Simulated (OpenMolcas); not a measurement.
**Single-point calculation of Si₂H₅Cl (part 1 of 2)**

- system: Si₂H₅Cl, multiplicity 3
- method: HF/STO-3G, UHF (OpenMolcas 26.06)

The geometry is that of the parent species in another charge or spin state. The geometry comes from this level: PBE0-D4/def2-TZVP.

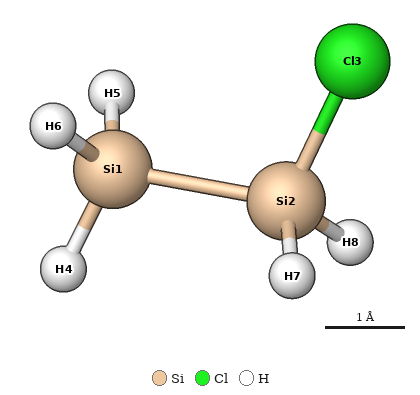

The structure as given in the input (ball-and-stick view, seen at a tilt; atoms are numbered from 1 in the order of the input). Bond lengths as drawn: Cl–Si 2.06 Å, H–Si 1.48 to 1.49 Å and Si–Si 2.34 Å.

**The input**
```
&GATEWAY
BasLib=$CurrDir
Coord=coord.xyz
Basis=STO-3G
Group=NoSym
&SEWARD
&SCF
UHF
Spin=3
Thresholds=1e-10 1e-07 1e-07 1e-05
PrOrbitals=0
```

**File coord.xyz**
```
8

Si    -0.706500     0.881800    -0.390300
Si     0.573400    -0.938800     0.325900
Cl     2.431600    -0.252900     0.908000
H     -2.053000     0.410100    -0.813000
H     -0.034300     1.540700    -1.540000
H     -0.854500     1.855700     0.722100
H     -0.041800    -1.622800     1.491400
H      0.777200    -1.930900    -0.759900
```

Hardware: 1 thread of AMD EPYC (Zen 3), 176 GiB of memory available, shared host.

Command:
```bash
export MOLCAS_MEM=1860
pymolcas run.input > run.log
```

**What the program printed**
```
--- Start Module: gateway ---

                                              &GATEWAY

                       available to each process: 1.9 GB of memory, 1 thread

 Basis Set     1 Label: SI.STO-3G
 Basis set is read from library:.
 basistype.tbl is not found

 Basis Set     2 Label: CL.STO-3G
 Basis set is read from library:.
 basistype.tbl is not found

 Basis Set     3 Label: H.STO-3G
 Basis set is read from library:.
 basistype.tbl is not found

++    Symmetry information:
      ---------------------

                    Character Table for C1

                             E
                    a        1  x, y, xy, Rz, z, xz, Ry, yz, Rx, I
--

++    Basis set information:
      ----------------------

      Basis set label: SI.STO-3G.........

      Electronic valence basis set:
      ------------------
      Associated Effective Charge  14.000000 au
      Associated Actual Charge     14.000000 au
      Nuclear Model: Point charge

      Shell  nPrim  nBasis  Cartesian Spherical Contaminant
         s       9       3        X
         p       6       2        X

      Basis set label: CL.STO-3G.........

      Electronic valence basis set:
      ------------------
      Associated Effective Charge  17.000000 au
      Associated Actual Charge     17.000000 au
      Nuclear Model: Point charge

      Shell  nPrim  nBasis  Cartesian Spherical Contaminant
         s       9       3        X
         p       6       2        X

      Basis set label: H.STO-3G.........

      Electronic valence basis set:
      ------------------
      Associated Effective Charge   1.000000 au
      Associated Actual Charge      1.000000 au
      Nuclear Model: Point charge

      Shell  nPrim  nBasis  Cartesian Spherical Contaminant
         s       3       1        X
--

++    Molecular structure info:
      -------------------------

                    ************************************************
                    **** Cartesian Coordinates / bohr, angstrom ****
                    ************************************************

     Center  Label                x              y              z                     x              y              z
        1      SI1             -1.335092       1.666360      -0.737560             -0.706500       0.881800      -0.390300
        2      SI2              1.083569      -1.774075       0.615862              0.573400      -0.938800       0.325900
        3      CL3              4.595058      -0.477912       1.715871              2.431600      -0.252900       0.908000
        4      H4              -3.879608       0.774977      -1.536347             -2.053000       0.410100      -0.813000
        5      H5              -0.064818       2.911501      -2.910178             -0.034300       1.540700      -1.540000
        6      H6              -1.614771       3.506765       1.364571             -0.854500       1.855700       0.722100
        7      H7              -0.078991      -3.066648       2.818338             -0.041800      -1.622800       1.491400
        8      H8               1.468695      -3.648872      -1.436003              0.777200      -1.930900      -0.759900

                    ***************************************
                    *    InterNuclear Distances / bohr    *
                    ***************************************

               1 SI1           2 SI2           3 CL3           4 H4            5 H5            6 H6
    1 SI1      0.000000
    2 SI2      4.417948        0.000000
    3 CL3      6.766380        3.901361        0.000000
    4 H4       2.811972        5.980200        9.163330        0.000000
    5 H5       2.807889        5.975481        7.389377        4.583096        0.000000
    6 H6       2.807893        5.977363        7.386680        4.583392        4.585867        0.000000
    7 H7       6.051740        2.805920        5.455613        6.940176        8.279756        6.905201
    8 H8       6.049855        2.805946        5.455589        6.941531        6.896619        8.279741

               7 H7            8 H8
    7 H7       0.000000
    8 H8       4.564398        0.000000

                    *******************************************
                    *    InterNuclear Distances / angstrom    *
                    *******************************************

               1 SI1           2 SI2           3 CL3           4 H4            5 H5            6 H6
    1 SI1      0.000000
    2 SI2      2.337877        0.000000
    3 CL3      3.580614        2.064511        0.000000
    4 H4       1.488032        3.164585        4.849025        0.000000
    5 H5       1.485871        3.162088        3.910290        2.425270        0.000000
    6 H6       1.485873        3.163084        3.908862        2.425426        2.426736        0.000000
    7 H7       3.202443        1.484829        2.886986        3.672583        4.381458        3.654075
    8 H8       3.201445        1.484843        2.886973        3.673300        3.649534        4.381450

               7 H7            8 H8
    7 H7       0.000000
    8 H8       2.415375        0.000000

                    **************************************
                    *    Valence Bond Angles / degree    *
                    **************************************
                          Atom centers                 Phi
                      4 H4       1 SI1      5 H5       109.28
                      4 H4       1 SI1      6 H6       109.29
                      5 H5       1 SI1      6 H6       109.49
                      7 H7       2 SI2      8 H8       108.85
--

            Nuclear Potential Energy            191.50826174 au

--- Stop Module: gateway /rc=_RC_ALL_IS_WELL_ ---

--- Start Module: seward ---

                                              &SEWARD

                       available to each process: 1.9 GB of memory, 1 thread

               SEWARD will generate:
                  Multipole Moment integrals up to order  2
                  Kinetic Energy integrals
                  Nuclear Attraction integrals (point charge)
                  One-Electron Hamiltonian integrals
                  Velocity integrals
                  Orbital angular momentum around (  1.5573  -0.2005   0.5719 )
                  Velocity quadrupole around (  1.5573  -0.2005   0.5719 )
                  Two-Electron Repulsion integrals

                   Integrals are discarded if absolute value <: 1.00E-14
                   Integral cutoff threshold is set to       <: 1.00E-16

            Nuclear Potential Energy            191.50826174 au

      Basis set specifications :
      Symmetry species         a
      Basis functions           32

--- Stop Module: seward /rc=_RC_ALL_IS_WELL_ ---
--- Module seward spent 2 seconds ---

--- Start Module: scf ---

                                                &SCF

                       available to each process: 1.9 GB of memory, 1 thread

++    Input section:
      --------------

      Header of the integral files:

      Cartesian coordinates in angstrom:
      -----------------------------------------------------
      No.  Label        X            Y            Z
      -----------------------------------------------------
       1   SI1       -0.70650000   0.88180000  -0.39030000
       2   SI2        0.57340000  -0.93880000   0.32590000
       3   CL3        2.43160000  -0.25290000   0.90800000
       4   H4        -2.05300000   0.41010000  -0.81300000
       5   H5        -0.03430000   1.54070000  -1.54000000
       6   H6        -0.85450000   1.85570000   0.72210000
       7   H7        -0.04180000  -1.62280000   1.49140000
       8   H8         0.77720000  -1.93090000  -0.75990000
      -----------------------------------------------------
      Nuclear repulsion energy =  191.50826174
--

++    Orbital specifications:
      -----------------------

      Symmetry species               1
                                     a
      Frozen orbitals                0
      Start temperature = 0.500
      End temperature   = 0.010
      Temperature Factor= 0.460
      Deleted orbitals               0
      Total number of orbitals      32
      Number of basis functions     32
--

      Molecular charge                           0.000

++    Optimization specifications:
      ----------------------------

      SCF Algorithm: Conventional USCF
      D(i)-D(i-1) density differences are used
      Number of density matrices in core                 5
      Maximum number of NDDO SCF iterations            400
      Maximum number of HF SCF iterations              400
      Threshold for SCF energy change             1.00E-10
      Threshold for density matrix                1.00E-07
      Threshold for Fock matrix                   1.00E-07
      Threshold for linear dependence             1.00E-09
      Threshold at which DIIS is turned on        1.50E-01
      Maximum depth in the DIIS procedure                5
      Maximum depth in the BFGS Hessian update          30
      Threshold at which QNR/C2DIIS is turned on  7.50E-02
      Threshold for Norm(delta) (QNR/C2DIIS)      1.00E-05
      All orbitals punched on: UHFORB
--

      Input vectors read from INPORB
      Orbital file label: *Guess orbitals

++ Convergence information
                               UHF SCF        iterations: Energy and convergence statistics

Iter     Tot. SCF        One-elec.       Two-elec.     Energy      Max Dij or  Max Fij      DNorm      TNorm      AccCon     Time
         Energy          Energy          Energy        Change      Delta Norm                                                in Sec.

 The total and one-electron energies are shifted by a value of      1000. a.u.

   1   -22.754372179  -806.845497742   592.582863820   0.00E+00    9.47E-02*   5.60E-01*    1.19E+01   1.37E+02   None         0.
   2   -26.256421176  -815.283831500   597.519148580  -3.50E+00*   2.46E-01*   1.64E-01*    5.36E+00   1.38E+02   EDIIS        0.
   3   -27.315590575  -807.498157242   588.674304924  -1.06E+00*   4.58E-01*   2.61E-01*    4.33E+00   1.37E+02   EDIIS        0.
   4   -27.940626311  -815.731617599   596.282729545  -6.25E-01*   4.69E-01*   2.01E-01*    4.85E+00   1.38E+02   EDIIS        0.
   5   -28.170712923  -810.400642760   590.721668094  -2.30E-01*   3.82E-01*   2.08E-01*    2.95E+00   1.37E+02   EDIIS        0.
   6   -28.372453590  -812.488109014   592.607393681  -2.02E-01*   3.66E-01*   1.00E-01*    2.28E+00   1.37E+02   EDIIS        0.
   7   -28.410647077  -812.654631488   592.735722667  -3.82E-02*   6.47E-02*   4.42E-02*    9.70E-01   1.37E+02   EDIIS        0.
   8   -28.414960687  -812.266656800   592.343434370  -4.31E-03*   7.74E-02*   1.02E-02*    2.87E-01   1.37E+02   EDIIS        0.

       Fermi aufbau procedure completed!
      nOcc(alpha)=   26
      nOcc(beta) =   24

   9   -28.416740889  -812.189756574   592.264753942  -1.78E-03*   6.93E-02*   3.28E-03*    1.86E-01   1.37E+02   c2DIIS       0.
  10   -28.417185184  -812.152238182   592.226791255  -4.44E-04*   6.72E-02*   7.40E-03*    1.58E-01   1.37E+02   QNRc2DIIS    0.
  11   -28.417988208  -812.075453370   592.149203419  -8.03E-04*   3.05E-01*   6.57E-03*    1.08E-01   1.37E+02   QNRc2DIIS    0.
  12   -28.419650903  -811.768091084   591.840178438  -1.66E-03*   5.56E-02*   7.13E-03*    4.66E-01   1.37E+02   QNRc2DIIS    0.
  13   -28.420001441  -811.733243522   591.804980338  -3.51E-04*   6.89E-01*   7.04E-03*    1.19E-01   1.37E+02   QNRc2DIIS    0.
  14   -28.420141271  -811.403492964   591.475089950  -1.40E-04*   7.32E-02*   8.10E-03*    1.61E+00   1.37E+02   QNRc2DIIS    0.
  15   -28.421145013  -811.452116433   591.522709676  -1.00E-03*   1.22E-01*   5.13E-03*    1.68E-01   1.37E+02   QNRc2DIIS    0.
  16   -28.421876428  -811.513856315   591.583718144  -7.31E-04*   4.45E-02*   2.54E-03*    2.68E-01   1.37E+02   QNRc2DIIS    0.
  17   -28.422004506  -811.534021204   591.603754955  -1.28E-04*   6.31E-02*   2.48E-03*    9.36E-02   1.37E+02   QNRc2DIIS    0.
  18   -28.422130131  -811.555703027   591.625311152  -1.26E-04*   6.78E-03*   3.47E-04*    1.28E-01   1.37E+02   QNRc2DIIS    0.
  19   -28.422135554  -811.552106156   591.621708858  -5.42E-06*   7.47E-03*   2.33E-04*    1.22E-02   1.37E+02   QNRc2DIIS    0.
  20   -28.422137749  -811.551475142   591.621075650  -2.19E-06*   1.42E-03*   1.23E-04*    1.51E-02   1.37E+02   QNRc2DIIS    0.
  21   -28.422137925  -811.550169119   591.619769451  -1.76E-07*   3.96E-03*   9.87E-05*    2.80E-03   1.37E+02   QNRc2DIIS    0.
  22   -28.422138364  -811.548526875   591.618126768  -4.39E-07*   2.02E-03*   6.66E-05*    6.70E-03   1.37E+02   QNRc2DIIS    0.
  23   -28.422138490  -811.548033682   591.617633448  -1.27E-07*   2.05E-03*   4.83E-05*    3.11E-03   1.37E+02   QNRc2DIIS    0.
  24   -28.422138571  -811.547720126   591.617319812  -8.04E-08*   2.24E-04*   1.32E-05*    3.52E-03   1.37E+02   QNRc2DIIS    0.
  25   -28.422138574  -811.547637010   591.617236692  -3.60E-09*   4.34E-05*   3.14E-06*    4.85E-04   1.37E+02   QNRc2DIIS    0.
  26   -28.422138575  -811.547631634   591.617231316  -1.31E-10*   8.43E-06    1.24E-06*    9.43E-05   1.37E+02   QNRc2DIIS    0.
  27   -28.422138575  -811.547626648   591.617226330  -1.50E-11    6.83E-06    5.13E-07*    2.47E-05   1.37E+02   QNRc2DIIS    0.
  28   -28.422138575  -811.547624822   591.617224504  -4.09E-12    5.96E-07    1.12E-07*    1.90E-05   1.37E+02   QNRc2DIIS    0.
  29   -28.422138575  -811.547624689   591.617224371   0.00E+00    3.34E-07    1.06E-07*    1.15E-06   1.37E+02   QNRc2DIIS    0.
  30   -28.422138575  -811.547624593   591.617224275   0.00E+00    2.21E-07    1.05E-07*    6.19E-07   1.37E+02   QNRc2DIIS    0.
  31   -28.422138575  -811.547624552   591.617224234  -2.27E-13    7.51E-07    1.04E-07*    3.98E-07   1.37E+02   QNRc2DIIS    0.
  32   -28.422138575  -811.547624300   591.617223982   0.00E+00    4.79E-07    1.03E-07*    1.61E-06   1.37E+02   QNRc2DIIS    0.
  33   -28.422138575  -811.547624483   591.617224165   0.00E+00    2.97E-07    1.03E-07*    1.33E-06   1.37E+02   QNRc2DIIS    0.
  34   -28.422138575  -811.547624424   591.617224106   0.00E+00    2.33E-07    1.02E-07*    5.10E-07   1.37E+02   QNRc2DIIS    0.
  35   -28.422138575  -811.547624381   591.617224063  -2.27E-13    2.17E-07    1.01E-07*    3.91E-07   1.37E+02   QNRc2DIIS    0.
  36   -28.422138575  -811.547624345   591.617224027   0.00E+00    2.20E-07    1.00E-07*    3.58E-07   1.37E+02   QNRc2DIIS    0.
  37   -28.422138575  -811.547624311   591.617223993   0.00E+00    1.50E-07    9.94E-08     3.60E-07   1.37E+02   QNRc2DIIS    0.

       Convergence after  37 Iterations
--

 *****************************************************************************************************************************
 *                                             SCF/KS-DFT Program, Final results                                             *
 *                                                       Final Results                                                       *
 *****************************************************************************************************************************

::    Total SCF energy                              -1028.4221385746
      One-electron energy                           -1811.5476243107
      Two-electron energy                             591.6172239927
      Nuclear repulsion energy                        191.5082617433
      Kinetic energy (interpolated)                  1013.2182957134
      Virial theorem                                    1.0150054958
      Total spin, S(S+1)                                2.0034824655
      Total spin, S                                     1.0011603730
      Max non-diagonal density matrix element           0.0000001107
      Max non-diagonal Fock matrix element              0.0000000727

      No orbitals printed
      No orbitals printed

++    Molecular charges:
      ------------------

      Mulliken charges per centre
      ---------------------------
```

Time and hardware: the OpenMolcas run behind this (8 atoms in its input) needed 6.6 s of wall time on one thread of AMD EPYC 7R43 (Zen 3). The machine was shared, so the time is rough.
